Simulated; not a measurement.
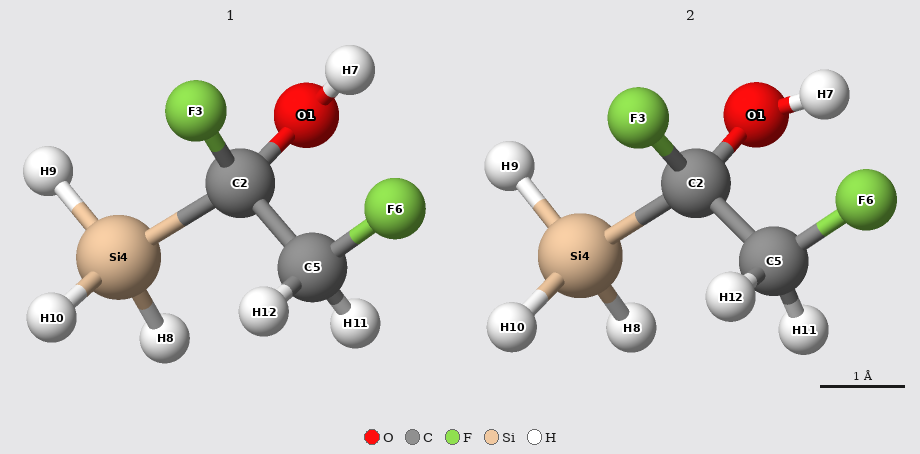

Two geometries of C$_{2}$H$_{6}$F$_{2}$OSi (coarse preliminary run), drawn at one scale. One is the start of a relaxation, the other its converged end. The picture is a ball-and-stick view, seen at a tilt.

The calculation used RKS PBE-D4/def2-SVP. (force threshold 0.03 eV/Å; at most 200 steps)

Which geometry has the lower energy?

Structure 2 is the relaxed one. The start comes from a force field. H7 moves most after the best rigid fit: 0.37 Å. Largest moves by element: H 0.37 Å, F 0.29 Å, O 0.13 Å, C 0.11 Å, Si 0.10 Å. Near-neighbour distances that change, for instance: Si4–H10 1.415 → 1.503 Å, C2–F3 1.344 → 1.424 Å, C5–H11 1.064 → 1.112 Å, C2–Si4 1.908 → 1.934 Å. Bond angles that change, for instance: O1–C2–Si4 117.1° → 108.4°, O1–C2–F3 102.8° → 110.0°, Si4–C2–C5 110.4° → 115.6°. Among other motions, groups turn about O1–C2 by about 30°. The energy falls by 12.1 kcal/mol in 7 accepted moves (8 points after the start). The largest force component goes from 2.3 to 0.023 eV/Å. The line search rejected the trial step at point 3 of the run, counted from 0.

Timing: the run behind this (12 atoms in its input) took 14 s of wall time on 4 threads of Arm Neoverse V2. Launch command: `dft run in.yaml --threads 4 --pin off --events-out ev --progress --plain --max-ram 10444MiB`. The host was shared with other jobs. The program was a development build.
